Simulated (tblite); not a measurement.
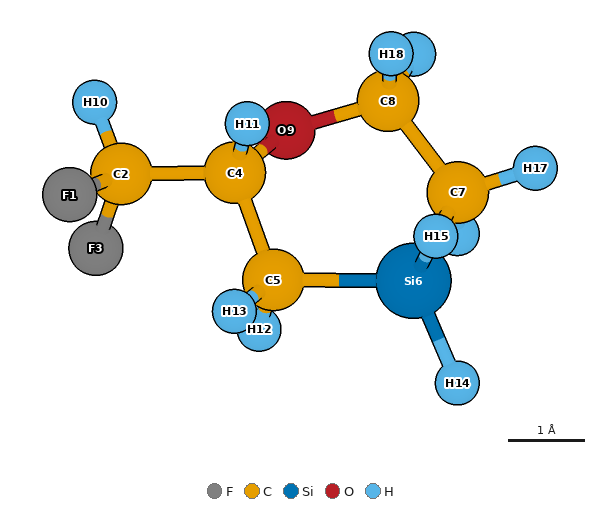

The input geometry (ball-and-stick view, seen at a tilt; atoms are numbered from 1 in the order of the input). Bond lengths as drawn: C–C 1.53 to 1.54 Å, C–F 1.36 to 1.37 Å, C–H 1.09 to 1.11 Å, C–O 1.43 to 1.45 Å, C–Si 1.88 Å and H–Si 1.48 to 1.49 Å.

# C₅H₁₀F₂OSi: geometry relaxation (part 1 of 2)

- system: C₅H₁₀F₂OSi
- method: GFN2-xTB geometry optimisation, gas phase (tblite 0.8.0)

It belongs to a series of runs on one base structure; here: H on C replaced by CHF2.

**Input**
```
{"job": {"kind": "relax", "xc": "GFN2-xTB", "basis": "xTB"}, "charge": 0, "multiplicity": 1}
F      3.117900     0.559800    -1.049900
C      2.472300     0.409100     0.133400
F      2.890300    -0.796700     0.642400
C      0.957100     0.433500    -0.079700
C      0.493900    -0.842700    -0.805400
Si    -1.374600    -0.855900    -1.045600
C     -1.952500    -0.222000     0.624000
C     -1.075100     0.937100     1.116000
O      0.302800     0.549900     1.209100
H      2.803800     1.188700     0.833100
H      0.726700     1.317600    -0.670200
H      0.748800    -1.730700    -0.219800
H      0.990600    -0.925200    -1.772800
H     -1.891300    -2.209300    -1.355600
H     -1.753600     0.121800    -2.100600
H     -1.880800    -1.052500     1.353500
H     -3.001100     0.086300     0.580300
H     -1.181300     1.815800     0.476200
H     -1.403700     1.224700     2.124100
```

The first line tells a small driver script what to run in tblite; the rest is the geometry in Å.

Hardware: 1 CPU thread, shared host.

Launch command:
```bash
OMP_NUM_THREADS=1 python <driver script> task.json out
```

**The program's output**
```
step      E/eV     max force
  0    -845.22700    1.416
  1    -845.28681    0.415
  2    -845.30888    0.370
  3    -845.32562    0.318
  4    -845.33841    0.246
  5    -845.34536    0.192
  6    -845.35162    0.173
  7    -845.35572    0.124
  8    -845.35754    0.092
  9    -845.35842    0.071
 10    -845.35931    0.082
 11    -845.36027    0.097
 12    -845.36107    0.094
 13    -845.36167    0.075
 14    -845.36220    0.059
 15    -845.36279    0.075
 16    -845.36336    0.079
 17    -845.36382    0.051
 18    -845.36418    0.052
 19    -845.36455    0.050
 20    -845.36493    0.063
 21    -845.36525    0.052
 22    -845.36544    0.024
 23    -845.36555    0.024
 24    -845.36563    0.021
 25    -845.36570    0.016
 26    -845.36575    0.019
 27    -845.36580    0.021
 28    -845.36584    0.016
 29    -845.36588    0.015
 30    -845.36591    0.012
 31    -845.36594    0.012
 32    -845.36597    0.015
 33    -845.36600    0.014
 34    -845.36602    0.012
 35    -845.36605    0.011
 36    -845.36608    0.016
 37    -845.36611    0.017
 38    -845.36615    0.014
 39    -845.36620    0.019
 40    -845.36625    0.017
 41    -845.36630    0.016
 42    -845.36634    0.015
 43    -845.36638    0.016
 44    -845.36642    0.018
 45    -845.36647    0.022
 46    -845.36653    0.027
 47    -845.36658    0.022
 48    -845.36661    0.010
 49    -845.36663    0.014
 50    -845.36664    0.015
 51    -845.36666    0.013
 52    -845.36667    0.010
```

**Trajectory as extended XYZ (Å, eV, eV/Å), 26 of the 53 frames kept, from step=0 to step=52**
```
19
Properties=species:S:1:pos:R:3:forces:R:3 step=0 energy=-845.22700
F     3.1179    0.5598   -1.0499   -0.1280   0.0160   0.1990
C     2.4723    0.4091    0.1334    0.0380  -0.5350   0.4450
F     2.8903   -0.7967    0.6424   -0.1730   0.6030  -0.2900
C     0.9571    0.4335   -0.0797   -0.7810  -0.8850   0.7820
C     0.4939   -0.8427   -0.8054    0.1630  -0.0190  -0.2240
Si   -1.3746   -0.8559   -1.0456   -0.3390  -0.0090  -0.6880
C    -1.9525   -0.2220    0.6240   -0.3320  -0.1900   0.5060
C    -1.0751    0.9371    1.1160    0.2280  -0.6010   0.1580
O     0.3028    0.5499    1.2091    0.0910   0.4310  -0.7440
H     2.8038    1.1887    0.8331    0.0760   0.0100  -0.0440
H     0.7267    1.3176   -0.6702   -0.0260   0.2600  -0.2360
H     0.7488   -1.7307   -0.2198    0.2670   0.2470   0.0330
H     0.9906   -0.9252   -1.7728    0.2110   0.0550   0.1310
H    -1.8913   -2.2093   -1.3556    0.1350   0.3120   0.0730
H    -1.7536    0.1218   -2.1006    0.0570  -0.2090   0.1570
H    -1.8808   -1.0525    1.3535   -0.0760   0.4810  -0.1950
H    -3.0011    0.0863    0.5803    0.1660   0.0550   0.1910
H    -1.1813    1.8158    0.4762    0.0420   0.0570  -0.2060
H    -1.4037    1.2247    2.1241    0.3800  -0.0780  -0.0500
19
Properties=species:S:1:pos:R:3:forces:R:3 step=2 energy=-845.30888
F     3.1122    0.5602   -1.0426   -0.2020   0.0140   0.1690
C     2.4680    0.3976    0.1466   -0.2970   0.0940   0.0580
F     2.8874   -0.7833    0.6356    0.0640  -0.1100   0.0510
C     0.9359    0.4148   -0.0651   -0.0420   0.0340  -0.2090
C     0.4941   -0.8461   -0.8113   -0.1600  -0.0950  -0.0850
Si   -1.3838   -0.8548   -1.0627   -0.0400   0.0530   0.0050
C    -1.9595   -0.2269    0.6328    0.0250   0.0070  -0.1830
C    -1.0700    0.9226    1.1165   -0.0270  -0.0040  -0.1140
O     0.3049    0.5624    1.1917   -0.0380   0.1140   0.0470
H     2.8059    1.1888    0.8315   -0.0130   0.0080   0.0000
H     0.7274    1.3194   -0.6745    0.0450  -0.1800  -0.0010
H     0.7582   -1.7229   -0.2189    0.1910   0.0700   0.0290
H     0.9999   -0.9227   -1.7698    0.2450   0.0780   0.0360
H    -1.8873   -2.2002   -1.3537    0.0250   0.0720  -0.0040
H    -1.7525    0.1162   -2.0971   -0.0360   0.0080  -0.0750
H    -1.8837   -1.0404    1.3509   -0.0660   0.0120   0.1350
H    -2.9979    0.0894    0.5879   -0.0350   0.1170   0.1900
H    -1.1799    1.8134    0.4714    0.0070  -0.1940  -0.0440
H    -1.3890    1.2215    2.1232    0.3560  -0.1000  -0.0070
19
Properties=species:S:1:pos:R:3:forces:R:3 step=4 energy=-845.33841
F     3.0953    0.5618   -1.0285   -0.1400   0.0440  -0.0200
C     2.4486    0.3960    0.1573   -0.0020   0.0430  -0.0650
F     2.8889   -0.7825    0.6357   -0.0340  -0.1240   0.1230
C     0.9223    0.4067   -0.0694    0.1810   0.1190  -0.1170
C     0.4860   -0.8536   -0.8194    0.0770   0.0240   0.0210
Si   -1.3909   -0.8510   -1.0711    0.0720   0.0160   0.1470
C    -1.9623   -0.2294    0.6278    0.0040   0.0390  -0.0120
C    -1.0687    0.9148    1.1098   -0.0240   0.1000  -0.0320
O     0.3039    0.5754    1.1846   -0.0100  -0.1230   0.0770
H     2.8048    1.1893    0.8313   -0.1570  -0.0100   0.0690
H     0.7302    1.3095   -0.6783   -0.0280  -0.0650  -0.1110
H     0.7755   -1.7143   -0.2168    0.0570  -0.0340  -0.0050
H     1.0208   -0.9161   -1.7654    0.1020   0.0450   0.0360
H    -1.8841   -2.1915   -1.3533   -0.0570  -0.0950  -0.0500
H    -1.7547    0.1146   -2.1013   -0.0680   0.1080  -0.1630
H    -1.8898   -1.0328    1.3576   -0.0440  -0.0670   0.0670
H    -2.9984    0.0991    0.6046   -0.0250   0.0930   0.1030
H    -1.1793    1.8002    0.4648   -0.0630  -0.0480  -0.0970
H    -1.3579    1.2131    2.1227    0.1580  -0.0650   0.0280
19
Properties=species:S:1:pos:R:3:forces:R:3 step=6 energy=-845.35162
F     3.0792    0.5654   -1.0235    0.0140   0.0300  -0.1190
C     2.4402    0.3955    0.1608    0.1250  -0.0550   0.0110
F     2.8863   -0.7867    0.6420   -0.1010   0.0450   0.0400
C     0.9231    0.4070   -0.0749    0.0180  -0.0200   0.0890
C     0.4880   -0.8556   -0.8221    0.1430   0.0530   0.0450
Si   -1.3913   -0.8480   -1.0697    0.0290   0.0020  -0.0360
C    -1.9646   -0.2289    0.6277   -0.0410   0.0170   0.1480
C    -1.0680    0.9144    1.1052    0.0600  -0.0180   0.0400
O     0.3035    0.5750    1.1821    0.0290  -0.1110  -0.0980
H     2.7943    1.1887    0.8356   -0.1490  -0.0190   0.0850
H     0.7297    1.3019   -0.6880   -0.0350   0.0380  -0.1200
H     0.7879   -1.7115   -0.2163   -0.0040  -0.0400  -0.0250
H     1.0376   -0.9102   -1.7610    0.0170   0.0100   0.0100
H    -1.8856   -2.1918   -1.3560   -0.0310  -0.0240  -0.0300
H    -1.7594    0.1189   -2.1118   -0.0110  -0.0060  -0.0170
H    -1.8957   -1.0315    1.3638   -0.0270  -0.0120  -0.0240
H    -2.9994    0.1097    0.6193    0.0110   0.0510   0.0360
H    -1.1829    1.7916    0.4550   -0.0570   0.0470  -0.0790
H    -1.3328    1.2053    2.1244    0.0110   0.0130   0.0430
19
Properties=species:S:1:pos:R:3:forces:R:3 step=8 energy=-845.35754
F     3.0726    0.5685   -1.0270    0.0760  -0.0020  -0.0180
C     2.4415    0.3942    0.1618    0.0100   0.0080  -0.0090
F     2.8802   -0.7877    0.6477   -0.0450   0.0570  -0.0120
C     0.9258    0.4080   -0.0758   -0.0370  -0.0330  -0.0050
C     0.4951   -0.8543   -0.8212    0.0090  -0.0170  -0.0150
Si   -1.3892   -0.8464   -1.0694    0.0060  -0.0010  -0.0310
C    -1.9670   -0.2274    0.6333   -0.0030  -0.0050   0.0300
C    -1.0652    0.9145    1.1047    0.0290  -0.0310   0.0270
O     0.3045    0.5686    1.1777    0.0170  -0.0110  -0.0470
H     2.7812    1.1875    0.8425   -0.0600  -0.0070   0.0540
H     0.7279    1.2990   -0.6982   -0.0010   0.0030  -0.0250
H     0.7935   -1.7127   -0.2174   -0.0080  -0.0200  -0.0210
H     1.0467   -0.9067   -1.7587    0.0030  -0.0030  -0.0130
H    -1.8879   -2.1931   -1.3590    0.0070   0.0560  -0.0070
H    -1.7622    0.1206   -2.1177    0.0220  -0.0640   0.0620
H    -1.9000   -1.0326    1.3664   -0.0190  -0.0030  -0.0130
H    -2.9997    0.1177    0.6284    0.0140   0.0290   0.0140
H    -1.1876    1.7890    0.4470   -0.0060  -0.0060   0.0190
H    -1.3202    1.2026    2.1275   -0.0150   0.0510   0.0110
19
Properties=species:S:1:pos:R:3:forces:R:3 step=10 energy=-845.35931
F     3.0761    0.5692   -1.0288    0.0480   0.0030   0.0670
C     2.4424    0.3952    0.1606   -0.0550   0.0470  -0.0290
F     2.8760   -0.7851    0.6487    0.0040  -0.0050  -0.0040
C     0.9255    0.4070   -0.0774    0.0080   0.0090  -0.0770
C     0.4974   -0.8551   -0.8219   -0.0370  -0.0370  -0.0380
Si   -1.3877   -0.8461   -1.0698    0.0100  -0.0040   0.0610
C    -1.9673   -0.2271    0.6360    0.0190  -0.0020  -0.0400
C    -1.0631    0.9134    1.1062   -0.0150   0.0060   0.0010
O     0.3058    0.5657    1.1747    0.0050   0.0190   0.0260
H     2.7738    1.1868    0.8477   -0.0270   0.0040   0.0080
H     0.7273    1.2983   -0.7022   -0.0010  -0.0250   0.0040
H     0.7939   -1.7148   -0.2192    0.0010  -0.0130  -0.0160
H     1.0488   -0.9062   -1.7591    0.0060  -0.0100  -0.0240
H    -1.8884   -2.1904   -1.3603    0.0010   0.0280  -0.0080
H    -1.7616    0.1174   -2.1155    0.0090  -0.0170   0.0180
H    -1.9023   -1.0338    1.3663   -0.0160  -0.0150   0.0100
H    -2.9989    0.1215    0.6312    0.0130   0.0190   0.0080
H    -1.1891    1.7879    0.4465    0.0170  -0.0350   0.0430
H    -1.3186    1.2054    2.1288    0.0100   0.0290  -0.0110
19
Properties=species:S:1:pos:R:3:forces:R:3 step=12 energy=-845.36107
F     3.0834    0.5707   -1.0258    0.0240   0.0310   0.0850
C     2.4398    0.3984    0.1584   -0.0300   0.0060   0.0080
F     2.8710   -0.7817    0.6494    0.0190  -0.0340   0.0040
C     0.9244    0.4054   -0.0833    0.0180   0.0190  -0.0350
C     0.4982   -0.8584   -0.8255   -0.0060  -0.0090  -0.0200
Si   -1.3859   -0.8461   -1.0669   -0.0040  -0.0080   0.0670
C    -1.9671   -0.2272    0.6378    0.0120   0.0050  -0.0040
C    -1.0611    0.9116    1.1082   -0.0100   0.0170  -0.0070
O     0.3079    0.5642    1.1714    0.0010   0.0200   0.0210
H     2.7628    1.1863    0.8542   -0.0150   0.0200  -0.0340
H     0.7262    1.2960   -0.7075   -0.0240  -0.0130  -0.0100
H     0.7951   -1.7178   -0.2225    0.0070  -0.0070  -0.0160
H     1.0521   -0.9064   -1.7614   -0.0120  -0.0270  -0.0330
H    -1.8888   -2.1851   -1.3624   -0.0170  -0.0300  -0.0080
H    -1.7603    0.1125   -2.1119   -0.0050   0.0360  -0.0250
H    -1.9063   -1.0355    1.3667   -0.0090  -0.0100   0.0150
H    -2.9967    0.1275    0.6355    0.0100   0.0010  -0.0120
H    -1.1896    1.7843    0.4483    0.0220  -0.0060   0.0140
H    -1.3148    1.2104    2.1297    0.0190  -0.0090  -0.0110
19
Properties=species:S:1:pos:R:3:forces:R:3 step=15 energy=-845.36279
F     3.0937    0.5768   -1.0136    0.0250   0.0380  -0.0070
C     2.4354    0.4002    0.1592    0.0440  -0.0310   0.0360
F     2.8676   -0.7813    0.6505   -0.0090   0.0070   0.0120
C     0.9237    0.4044   -0.0906   -0.0120  -0.0230   0.0360
C     0.4992   -0.8621   -0.8308    0.0100   0.0120   0.0090
Si   -1.3858   -0.8471   -1.0602   -0.0230  -0.0080  -0.0710
C    -1.9661   -0.2268    0.6413   -0.0070  -0.0040   0.0330
C    -1.0589    0.9108    1.1096    0.0260  -0.0020   0.0020
O     0.3105    0.5651    1.1683    0.0090  -0.0090  -0.0380
H     2.7500    1.1889    0.8568   -0.0110   0.0200   0.0120
H     0.7218    1.2927   -0.7149   -0.0170   0.0040  -0.0210
H     0.7978   -1.7212   -0.2279    0.0110   0.0030  -0.0150
H     1.0533   -0.9102   -1.7676   -0.0420  -0.0210  -0.0130
H    -1.8914   -2.1837   -1.3650   -0.0140  -0.0210   0.0100
H    -1.7593    0.1117   -2.1103    0.0060   0.0090   0.0210
H    -1.9114   -1.0374    1.3691    0.0010   0.0170   0.0170
H    -2.9936    0.1335    0.6380   -0.0060  -0.0090  -0.0180
H    -1.1877    1.7815    0.4504    0.0030   0.0390  -0.0280
H    -1.3083    1.2135    2.1301    0.0070  -0.0200   0.0210
19
Properties=species:S:1:pos:R:3:forces:R:3 step=17 energy=-845.36382
F     3.1029    0.5841   -1.0047    0.0100   0.0120  -0.0240
C     2.4353    0.4000    0.1618    0.0200   0.0180  -0.0040
F     2.8656   -0.7818    0.6525   -0.0030   0.0250   0.0170
C     0.9237    0.4032   -0.0942    0.0040  -0.0180  -0.0040
C     0.4998   -0.8638   -0.8338   -0.0230  -0.0090   0.0020
Si   -1.3873   -0.8487   -1.0591   -0.0080  -0.0100  -0.0460
C    -1.9654   -0.2267    0.6450   -0.0010  -0.0060  -0.0260
C    -1.0562    0.9112    1.1104    0.0030   0.0000  -0.0100
O     0.3126    0.5650    1.1650    0.0030  -0.0160  -0.0150
H     2.7412    1.1924    0.8588    0.0000  -0.0050   0.0510
H     0.7174    1.2904   -0.7207    0.0150  -0.0160   0.0030
H     0.7999   -1.7235   -0.2328    0.0100   0.0040  -0.0060
H     1.0497   -0.9149   -1.7733   -0.0390   0.0010   0.0040
H    -1.8946   -2.1854   -1.3659   -0.0060   0.0020   0.0170
H    -1.7583    0.1129   -2.1081    0.0030   0.0010   0.0260
H    -1.9144   -1.0378    1.3725    0.0080   0.0320   0.0180
H    -2.9919    0.1361    0.6374   -0.0070  -0.0100  -0.0060
H    -1.1857    1.7826    0.4504   -0.0020   0.0120  -0.0090
H    -1.3040    1.2139    2.1315    0.0160  -0.0180   0.0110
19
Properties=species:S:1:pos:R:3:forces:R:3 step=19 energy=-845.36455
F     3.1097    0.5899   -1.0002   -0.0080  -0.0040   0.0060
C     2.4366    0.4013    0.1632   -0.0220   0.0390  -0.0220
F     2.8643   -0.7804    0.6552    0.0180   0.0230   0.0090
C     0.9242    0.4013   -0.0970    0.0170   0.0050  -0.0310
C     0.4987   -0.8655   -0.8356   -0.0170  -0.0160  -0.0030
Si   -1.3888   -0.8505   -1.0609    0.0060  -0.0060   0.0410
C    -1.9649   -0.2269    0.6455    0.0040   0.0070  -0.0410
C    -1.0543    0.9115    1.1100   -0.0160  -0.0010  -0.0200
O     0.3141    0.5638    1.1619   -0.0080  -0.0110   0.0120
H     2.7353    1.1943    0.8636    0.0030  -0.0230   0.0350
H     0.7155    1.2877   -0.7244    0.0280  -0.0180   0.0090
H     0.8020   -1.7249   -0.2364    0.0020  -0.0070   0.0050
H     1.0442   -0.9181   -1.7771   -0.0200   0.0120  -0.0050
H    -1.8974   -2.1869   -1.3653   -0.0080  -0.0020   0.0110
H    -1.7576    0.1143   -2.1052   -0.0090   0.0160  -0.0020
H    -1.9157   -1.0357    1.3760    0.0120   0.0310   0.0020
H    -2.9913    0.1370    0.6363   -0.0010  -0.0090  -0.0020
H    -1.1845    1.7843    0.4499    0.0010  -0.0170   0.0170
H    -1.3001    1.2127    2.1331    0.0200  -0.0180  -0.0200
19
Properties=species:S:1:pos:R:3:forces:R:3 step=21 energy=-845.36525
F     3.1156    0.5956   -0.9957   -0.0150  -0.0010   0.0220
C     2.4368    0.4044    0.1639   -0.0220   0.0050   0.0010
F     2.8641   -0.7768    0.6583    0.0270   0.0110  -0.0050
C     0.9251    0.3991   -0.1007    0.0030   0.0100  -0.0060
C     0.4969   -0.8681   -0.8375    0.0170  -0.0040   0.0010
Si   -1.3902   -0.8526   -1.0610    0.0050   0.0030   0.0520
C    -1.9646   -0.2266    0.6441   -0.0040   0.0170   0.0030
C    -1.0531    0.9112    1.1083   -0.0030  -0.0060  -0.0120
O     0.3151    0.5618    1.1586   -0.0090  -0.0070   0.0020
H     2.7296    1.1945    0.8709   -0.0050  -0.0170  -0.0010
H     0.7157    1.2842   -0.7279    0.0190   0.0070  -0.0090
H     0.8046   -1.7266   -0.2396   -0.0060  -0.0170   0.0080
H     1.0376   -0.9202   -1.7812   -0.0010   0.0100  -0.0190
H    -1.9007   -2.1883   -1.3637   -0.0100  -0.0050   0.0060
H    -1.7575    0.1165   -2.1021   -0.0100   0.0080  -0.0070
H    -1.9161   -1.0309    1.3795    0.0130   0.0110  -0.0140
H    -2.9909    0.1373    0.6352   -0.0050  -0.0010  -0.0070
H    -1.1833    1.7850    0.4500    0.0010  -0.0110   0.0150
H    -1.2944    1.2098    2.1333    0.0030  -0.0130  -0.0290
19
Properties=species:S:1:pos:R:3:forces:R:3 step=23 energy=-845.36555
F     3.1174    0.5982   -0.9925   -0.0100   0.0090   0.0040
C     2.4358    0.4058    0.1645    0.0050  -0.0170   0.0160
F     2.8654   -0.7746    0.6594    0.0180  -0.0040  -0.0050
C     0.9254    0.3984   -0.1027   -0.0050  -0.0030   0.0090
C     0.4971   -0.8696   -0.8383    0.0140   0.0020  -0.0010
Si   -1.3907   -0.8533   -1.0588    0.0020   0.0030  -0.0030
C    -1.9648   -0.2256    0.6438   -0.0100   0.0050   0.0150
C    -1.0525    0.9107    1.1070    0.0060  -0.0020   0.0000
O     0.3151    0.5605    1.1570   -0.0020  -0.0070  -0.0110
H     2.7266    1.1938    0.8743   -0.0090   0.0030  -0.0040
H     0.7168    1.2830   -0.7302    0.0100   0.0120  -0.0110
H     0.8055   -1.7282   -0.2407   -0.0020  -0.0070  -0.0010
H     1.0347   -0.9205   -1.7840    0.0020   0.0040  -0.0100
H    -1.9026   -2.1889   -1.3626   -0.0040   0.0070   0.0090
H    -1.7579    0.1175   -2.1008   -0.0030  -0.0130   0.0130
H    -1.9156   -1.0283    1.3803    0.0080  -0.0050  -0.0070
H    -2.9911    0.1376    0.6345   -0.0110   0.0060  -0.0050
H    -1.1828    1.7848    0.4507    0.0000   0.0090  -0.0040
H    -1.2915    1.2080    2.1320   -0.0100  -0.0020  -0.0040
19
Properties=species:S:1:pos:R:3:forces:R:3 step=25 energy=-845.36570
F     3.1176    0.5999   -0.9908   -0.0040   0.0100  -0.0050
C     2.4355    0.4056    0.1655    0.0100  -0.0060   0.0050
F     2.8673   -0.7741    0.6595    0.0100  -0.0110  -0.0020
C     0.9255    0.3981   -0.1033    0.0030  -0.0080  -0.0010
C     0.4979   -0.8702   -0.8389   -0.0060  -0.0010  -0.0070
Si   -1.3905   -0.8535   -1.0575    0.0030  -0.0020  -0.0140
C    -1.9655   -0.2248    0.6443   -0.0040  -0.0050  -0.0060
C    -1.0521    0.9105    1.1064   -0.0050   0.0060   0.0020
O     0.3150    0.5595    1.1558   -0.0020  -0.0020  -0.0030
H     2.7246    1.1937    0.8754   -0.0060   0.0080   0.0050
H     0.7180    1.2832   -0.7318    0.0100  -0.0040   0.0030
H     0.8057   -1.7295   -0.2413    0.0030   0.0040  -0.0100
H     1.0337   -0.9204   -1.7859    0.0040   0.0010   0.0030
H    -1.9038   -2.1887   -1.3615   -0.0010   0.0100   0.0110
H    -1.7584    0.1171   -2.0995   -0.0020  -0.0120   0.0110
H    -1.9149   -1.0277    1.3802    0.0000  -0.0060   0.0020
H    -2.9918    0.1382    0.6339   -0.0050   0.0050   0.0020
H    -1.1825    1.7851    0.4509    0.0020   0.0090  -0.0080
H    -1.2912    1.2072    2.1311   -0.0080   0.0060   0.0110
```

Time and hardware: the GFN2-xTB geometry optimisation behind this (19 atoms in its input) took 0.66 s (wall time) on one thread of Arm Neoverse N1, with a peak memory of 0.18 GiB. The machine was shared with other jobs, which can slow a run.
